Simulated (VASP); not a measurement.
# 1T-TiTe₂ monolayer: electron bands

1T-TiTe₂ monolayer; a = 3.671 Å in the plane. These bands were calculated in VASP with the PBE functional and spin–orbit coupling (a plane-wave cutoff of 350 eV and 9 × 9 × 1 k-points). Dots are the computed points. Zero is the Fermi level.

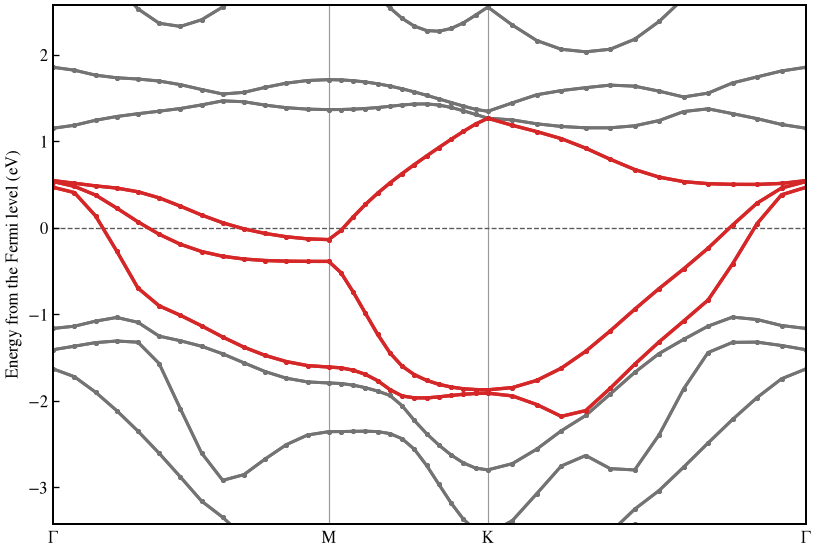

Three bands cross the Fermi level on these lines, each for both spins, so there is no gap. The lowest of them runs from −2.18 eV between K and Γ (about 23 % of the way from K) to 0.47 eV at Γ. Another, higher up, runs from −1.87 eV at K to 0.53 eV at Γ.

Run time: 42 s on 4 MPI ranks of AMD EPYC 9R45 (Zen 5), shared host (VASP, SCF and bands, PBE+D3(BJ), spin-orbit, TiTe2, 3 atoms, k-mesh 9×9×1, cutoff 350 eV).
